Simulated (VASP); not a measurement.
## A VASP study of SnO2 (Cassiterite) (LDA): structure first, properties next

Aim: relax SnO2 (Cassiterite), then compute properties on the relaxed cell. The steps: full relaxation (LDA), density, ELF and potential (LDA), band structure (LDA), total and projected DOS (LDA), zone-centre phonons (LDA), volume scan with LDA, fit for LDA and response to an electric field (LDA). Left out of this account: 1 further run (relaxation: it shows nothing beyond the runs told). The start is a cell from a database of measured crystal structures.

Calculated with VASP 6.6.1; LDA; plane waves and PAW (Sn_d, O).

**1. The structure**

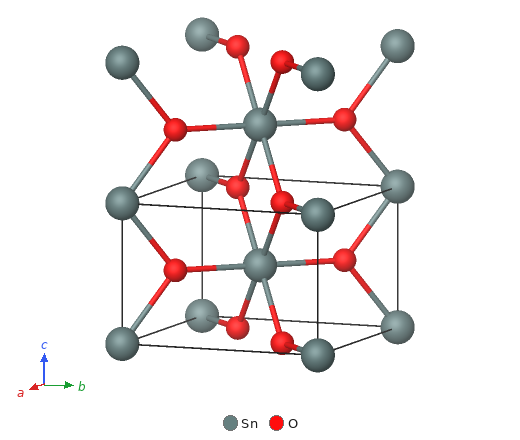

Start, viewed slightly off an axis; tin teal, oxygen red. 1×1×2 cells are drawn. Some periodic images of atoms are drawn too.

**2. Full relaxation (LDA)**

The start need not lie at this functional's minimum. ISIF = 3 frees volume, shape and positions, and EDIFFG sets the threshold on forces and stress at which the search stops. LDA, the lowest rung, knows the local density alone.

File INCAR:

```
SYSTEM = SnO2
PREC = Accurate
ENCUT = 520
EDIFF = 1E-06
NELM = 100
ISMEAR = 0
SIGMA = 0.05
LREAL = .FALSE.
ALGO = Normal
GGA = CA
NBANDS = 32
LORBIT = 11
LWAVE = .FALSE.
LCHARG = .FALSE.
KPAR = 4
IBRION = 2
NSW = 60
ISIF = 3
EDIFFG = -0.01
```

File POSCAR:

```
SnO2
1.0
    4.7380000000      0.0000000000      0.0000000000
    0.0000000000      4.7380000000      0.0000000000
    0.0000000000      0.0000000000      3.1865000000
Sn O
2 4
Direct
    0.0000000000      0.0000000000      0.0000000000
    0.5000000000      0.5000000000      0.5000000000
    0.3071000000      0.3071000000      0.0000000000
    0.1929000000      0.8071000000      0.5000000000
    0.6929000000      0.6929000000      0.0000000000
    0.8071000000      0.1929000000      0.5000000000
```

File KPOINTS:

```
Automatic mesh
0
Gamma
4 4 6
0 0 0
```

PAW data sets: Sn_d and O (LDA family, release 64).

Command:

```console
$ mpirun -np 4 vasp_std
```

The program printed:

```text
[banner, memory and clock lines left out]
running    4 mpi-ranks, on    1 nodes
 distrk:  each k-point on    1 cores,    4 groups
 distr:  one band on    1 cores,    1 groups

 POSCAR found type information on POSCAR SnO
 POSCAR found :  2 types and       6 ions
 LDA part: xc-table for (Slater(with rela. corr.)+CA(PZ))
 , standard interpolation
 POSCAR, INCAR and KPOINTS ok, starting setup
 FFT: planning ... GRIDC
 FFT: planning ... GRID_SOFT
 FFT: planning ... GRID
 WAVECAR not read
 entering main loop
       N       E                     dE             d eps       ncg     rms          rms(c)
DAV:   1     0.628453371898E+03    0.62845E+03   -0.26540E+04  1664   0.257E+03
DAV:   2     0.485551694215E+02   -0.57990E+03   -0.55449E+03  1680   0.669E+02
DAV:   3    -0.438773699306E+02   -0.92433E+02   -0.91257E+02  1776   0.220E+02
DAV:   4    -0.483030675557E+02   -0.44257E+01   -0.44099E+01  1832   0.532E+01
DAV:   5    -0.484428518794E+02   -0.13978E+00   -0.13974E+00  1960   0.973E+00    0.158E+01
DAV:   6    -0.423314671449E+02    0.61114E+01   -0.22129E+01  2448   0.699E+01    0.615E+00
DAV:   7    -0.423698909429E+02   -0.38424E-01   -0.21084E+00  1760   0.838E+00    0.325E+00
DAV:   8    -0.422934607297E+02    0.76430E-01   -0.29282E-01  2416   0.518E+00    0.751E-01
DAV:   9    -0.422766339106E+02    0.16827E-01   -0.67215E-02  2440   0.381E+00    0.133E-01
DAV:  10    -0.422767886745E+02   -0.15476E-03   -0.45829E-03  2192   0.587E-01    0.463E-02
DAV:  11    -0.422767959422E+02   -0.72678E-05   -0.21428E-04  2424   0.196E-01    0.216E-02
DAV:  12    -0.422768006093E+02   -0.46670E-05   -0.25526E-05  1888   0.396E-02    0.161E-02
DAV:  13    -0.422767962660E+02    0.43433E-05   -0.15416E-05  2016   0.509E-02    0.184E-03
DAV:  14    -0.422767963739E+02   -0.10794E-06   -0.15054E-06  1272   0.939E-03
   1 F= -.42276796E+02 E0= -.42276796E+02  d E =-.422768E+02
 curvature:   0.00 expect dE= 0.000E+00 dE for cont linesearch  0.000E+00
 trial: gam= 0.00000 g(F)=  0.629E-02 g(S)=  0.298E-02 ort = 0.000E+00 (trialstep = 0.100E+01)
 search vector abs. value=  0.927E-02
 bond charge predicted
       N       E                     dE             d eps       ncg     rms          rms(c)
DAV:   1    -0.422836860374E+02   -0.68898E-02   -0.22297E+00  1536   0.112E+01    0.674E-01
DAV:   2    -0.422833242996E+02    0.36174E-03   -0.90142E-02  1888   0.241E+00    0.342E-01
DAV:   3    -0.422796893890E+02    0.36349E-02   -0.64882E-03  1848   0.101E+00    0.108E-01
DAV:   4    -0.422794912550E+02    0.19813E-03   -0.17854E-03  2200   0.381E-01    0.310E-02
DAV:   5    -0.422794832320E+02    0.80230E-05   -0.13362E-04  1984   0.912E-02    0.136E-02
DAV:   6    -0.422794812776E+02    0.19544E-05   -0.10278E-05  2216   0.387E-02    0.482E-03
DAV:   7    -0.422794810743E+02    0.20336E-06   -0.16048E-06  1168   0.126E-02
   2 F= -.42279481E+02 E0= -.42279481E+02  d E =-.268470E-02
[...]
3 F= -.42280043E+02 E0= -.42280043E+02  d E =-.324684E-02
[...]
4 F= -.42280200E+02 E0= -.42280200E+02  d E =-.156771E-03
 trial-energy change:   -0.000157  1 .order   -0.000168   -0.001493    0.001157
 step:   0.5242(harm=  0.5300)  dis= 0.00082  next Energy=   -42.280457 (dE=-0.414E-03)
 bond charge predicted
       N       E                     dE             d eps       ncg     rms          rms(c)
DAV:   1    -0.422825714409E+02   -0.23713E-02   -0.75826E-02  1960   0.381E+00    0.307E-01
DAV:   2    -0.422808654568E+02    0.17060E-02   -0.52609E-03  2176   0.845E-01    0.113E-01
DAV:   3    -0.422804983827E+02    0.36707E-03   -0.83100E-04  2256   0.605E-01    0.314E-02
DAV:   4    -0.422804593304E+02    0.39052E-04   -0.14274E-04  2376   0.236E-01    0.892E-03
DAV:   5    -0.422804593436E+02   -0.13171E-07   -0.40172E-05  1840   0.510E-02    0.365E-03
DAV:   6    -0.422804583221E+02    0.10215E-05   -0.14436E-06  1152   0.123E-02    0.185E-03
DAV:   7    -0.422804583036E+02    0.18487E-07   -0.36611E-07   864   0.651E-03
   5 F= -.42280458E+02 E0= -.42280458E+02  d E =-.415088E-03
 curvature:  -0.31 expect dE=-0.481E-05 dE for cont linesearch -0.253E-07
 trial: gam=-0.00141 g(F)=  0.534E-05 g(S)=  0.102E-04 ort = 0.123E-04 (trialstep = 0.858E+00)
 search vector abs. value=  0.155E-04
 reached required accuracy - stopping structural energy minimisation
```

Run time: 56 s. Hardware: 4 MPI ranks of AMD EPYC 7R43, shared host; peak memory 0.6 GiB.

Lines that name or quote the potential files are left out of all logs, and their timing lines are given in words.

Parts of OUTCAR (step 2):

```text
ion  position               nearest neighbor table
   1  0.000  0.000  0.000-   4 2.05   6 2.05   4 2.05   6 2.05   5 2.06   3 2.06   2 3.71   2 3.71
                             2 3.71   2 3.71   2 3.71   2 3.71   2 3.71   2 3.71
   2  0.500  0.500  0.500-   3 2.05   5 2.05   3 2.05   5 2.05   4 2.06   6 2.06   1 3.71   1 3.71
                             1 3.71   1 3.71   1 3.71   1 3.71   1 3.71   1 3.71
   3  0.307  0.307  0.000-   2 2.05   2 2.05   1 2.06
   4  0.193  0.807  0.500-   1 2.05   1 2.05   2 2.06
   5  0.693  0.693  0.000-   2 2.05   2 2.05   1 2.06
   6  0.807  0.193  0.500-   1 2.05   1 2.05   2 2.06

  LATTYP: Found a simple tetragonal cell.
 ALAT       =     4.7380000000
 C/A-ratio  =     0.6725411566

 Subroutine GETGRP returns: Found 16 space group operations
 (whereof  8 operations were pure point group operations)

The static configuration has the point symmetry D_2h.
 The point group associated with its full space group is D_4h.

 Found     24 irreducible k-points:

   k-points           NKPTS =     24   k-points in BZ     NKDIM =     24   number of bands    NBANDS=     32

   dimension x,y,z NGX =    36 NGY =   36 NGZ =   24
   dimension x,y,z NGXF=    72 NGYF=   72 NGZF=   48

   ENCUT  =  520.0 eV  38.22 Ry    6.18 a.u.   8.81  8.81  5.92*2*pi/ulx,y,z

   NELECT =      52.0000    total number of electrons

 k-points in reciprocal lattice and weights: Automatic mesh
   0.00000000  0.00000000  0.00000000       0.010
   0.25000000  0.00000000  0.00000000       0.042
   0.50000000  0.00000000  0.00000000       0.021
   0.25000000  0.25000000  0.00000000       0.042
   0.50000000  0.25000000  0.00000000       0.042
   0.50000000  0.50000000  0.00000000       0.010
   0.00000000  0.00000000  0.16666667       0.021
   0.25000000  0.00000000  0.16666667       0.083
   0.50000000  0.00000000  0.16666667       0.042
[...]
0.50000000  0.25000000  0.50000000       0.042
   0.50000000  0.50000000  0.50000000       0.010

 average (electrostatic) potential at core
       1 -99.1947       2 -99.1947       3 -68.9841       4 -68.9841       5 -68.9841
       6 -68.9841

 E-fermi :   6.0923

 k-point     1 :       0.0000    0.0000    0.0000
  band No.  band energies     occupation
    ...
     22       4.5963      2.00000
     23       4.5963      2.00000
     24       5.0731      2.00000
     25       5.0731      2.00000
     26       5.8781      2.00000
     27       7.0155      0.00000
     28      11.7949      0.00000
     29      11.9253      0.00000
     30      11.9253      0.00000
     31      15.9654      0.00000
    ...

 k-point     2 :       0.2500    0.0000    0.0000
  band No.  band energies     occupation
    ...
     22       4.2204      2.00000
     23       4.6109      2.00000
     24       4.6344      2.00000
     25       5.1161      2.00000
     26       5.5803      2.00000
     27       8.3229      0.00000
     28      11.3768      0.00000
     29      12.1963      0.00000
     30      12.3663      0.00000
     31      16.4777      0.00000
    ...

 k-point     3 :       0.5000    0.0000    0.0000
  band No.  band energies     occupation
    ...
     22       3.8485      2.00000
     23       4.6386      2.00000
     24       4.6386      2.00000
     25       5.2283      2.00000
     26       5.2283      2.00000
     27      10.1815      0.00000
     28      10.1815      0.00000
     29      12.6809      0.00000
     30      12.6809      0.00000
     31      16.6597      0.00000
    ...

  Total       -0.0169390     -0.0169390      0.0262981     -0.0000000      0.0000000      0.0000000
  in kB       -0.3796221     -0.3796221      0.5893711     -0.0000000      0.0000000      0.0000000
  external PRESSURE =      -0.0566244 kB  Pullay stress =       0.0000000 kB

  energy-cutoff  :      520.00
  volume of cell :       71.49
      direct lattice vectors                 reciprocal lattice vectors
     4.729619855  0.000000000  0.000000000     0.211433483 -0.000000000  0.000000000
     0.000000000  4.729619855  0.000000000     0.000000000  0.211433483  0.000000000
     0.000000000  0.000000000  3.195901870     0.000000000  0.000000000  0.312900721

 POSITION                                       TOTAL-FORCE (eV/Angst)
 -----------------------------------------------------------------------------------
      0.00000      0.00000      0.00000         0.000000      0.000000      0.000000
      2.36481      2.36481      1.59795         0.000000      0.000000      0.000000
      1.44732      1.44732      0.00000         0.003719      0.003719      0.000000
      0.91749      3.81213      1.59795        -0.003719      0.003719      0.000000
      3.28230      3.28230      0.00000        -0.003719     -0.003719     -0.000000
      3.81213      0.91749      1.59795         0.003719     -0.003719     -0.000000
 -----------------------------------------------------------------------------------
    total drift:                                0.000000      0.000000     -0.000000

  FREE ENERGIE OF THE ION-ELECTRON SYSTEM (eV)
  ---------------------------------------------------
  free  energy   TOTEN  =       -42.2804583036 eV

  energy  without entropy=      -42.2804583036  energy(sigma->0) =      -42.28045830

 reached required accuracy - stopping structural energy minimisation

 total charge
# of ion       s       p       d       tot
------------------------------------------
    1        0.894   1.124  10.389  12.407
    2        0.894   1.124  10.389  12.407
    3        1.549   3.494   0.000   5.042
    4        1.549   3.494   0.000   5.042
    5        1.549   3.494   0.000   5.042
    6        1.549   3.494   0.000   5.042
--------------------------------------------------
tot          7.983  16.223  20.778  44.984

[... 3 further parts left out ...]
```

CONTCAR:

```
SnO2
   1.00000000000000
     4.7296198545656711    0.0000000000000000    0.0000000000000000
     0.0000000000000000    4.7296198545656711    0.0000000000000000
     0.0000000000000000    0.0000000000000000    3.1959018699635302
  Sn              O
     2     4
Direct
     0.0000000000000000    0.0000000000000000    0.0000000000000000
     0.5000000000000000    0.5000000000000000    0.5000000000000000
     0.3060111552723508    0.3060111552723508    0.0000000000000000
     0.1939888447276491    0.8060111552723509    0.5000000000000000
     0.6939888447276491    0.6939888447276491    0.0000000000000000
     0.8060111552723509    0.1939888447276491    0.5000000000000000
```

The gap is read on the k-mesh alone, so it is an upper bound where the band edges lie off the mesh. The run keeps the 16 symmetry operations of its start, so it cannot find a distortion of lower symmetry.

Step by step:

```csv
step,energy less that of the first step (eV),largest force (eV/Å),pressure (GPa),volume (Å³)
1,0.0000,0.1805,0.30,71.53
2,-0.0027,0.0533,-0.89,71.76
3,-0.0032,0.0152,-0.56,71.70
4,-0.0034,0.0221,0.43,71.33
5,-0.0037,0.0053,-0.01,71.49
```

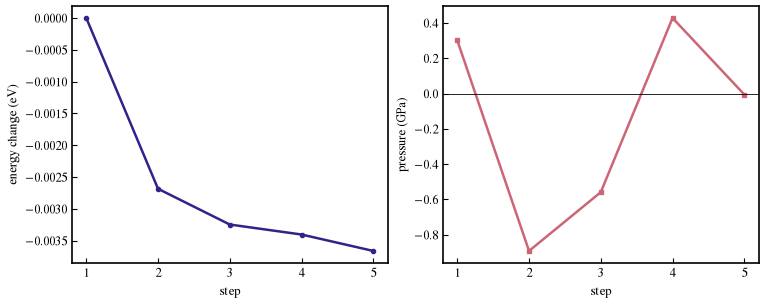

Energy and pressure along the relaxation.

```csv
"conventional cell, symmetrised",before,after,change
a (Å),4.738,4.730,-0.2 %
b (Å),4.738,4.730,-0.2 %
c (Å),3.187,3.196,+0.3 %
volume (Å³/atom),11.92,11.92,-0.1 %
```

Final coordinates:

```cif
data_structure
_symmetry_space_group_name_H-M 'P 1'
_symmetry_Int_Tables_number 1
_cell_length_a 4.7296
_cell_length_b 4.7296
_cell_length_c 3.1959
_cell_angle_alpha 90.000
_cell_angle_beta 90.000
_cell_angle_gamma 90.000
_cell_volume 71.49
loop_
_atom_site_label
_atom_site_type_symbol
_atom_site_fract_x
_atom_site_fract_y
_atom_site_fract_z
_atom_site_occupancy
Sn1 Sn 0.00000 0.00000 0.00000 1
Sn2 Sn 0.50000 0.50000 0.50000 1
O3 O 0.30601 0.30601 0.00000 1
O4 O 0.19399 0.80601 0.50000 1
O5 O 0.69399 0.69399 0.00000 1
O6 O 0.80601 0.19399 0.50000 1
```

A gap read on the k-mesh alone can miss the band edges.

This step gave:

```yaml
electrons: 52
bands: 32
irreducible_k_points: 24
symmetry_operations: 16
free_energy_toten: -42.28 eV
fermi_energy: 6.092 eV
pressure: -0.005662 GPa
metallic: no
valence_top_at_k: 0, 0, 0
conduction_bottom_at_k: 0, 0, 0
least_direct_gap_at_k: 0, 0, 0
scf_cycles_over_all_ionic_steps: 41
gap_on_the_k_mesh: 1.137 eV
least_direct_gap_on_the_k_mesh: 1.137 eV
```

It ends with a largest force of 0.005 eV/Å and a pressure of -0.01 GPa. The volume lies -0.1 % from that of the database's start, which holds the thermal and zero-point expansion of its experiment.

[end of part 1 of 7]

[Lines on the potential files, build, host, timing and source positions are cut from VASP's logs without a mark.]

[Logs are printed without paths, hosts, clocks, repeated set-up lines and the standing remarks that a program may print on its own settings, such as how far it seeks lower states.]

[Hosts, paths, dates, database ids (printed as entryN), source tags and the programs' standing remarks are cut or masked in the printed files.]

[A measured line is paired with the nearest computed mode of its activity, which favours agreement.]

[In band tables of VASP the shares of atoms and orbitals are scaled to a sum of 1 inside the atoms' spheres.]
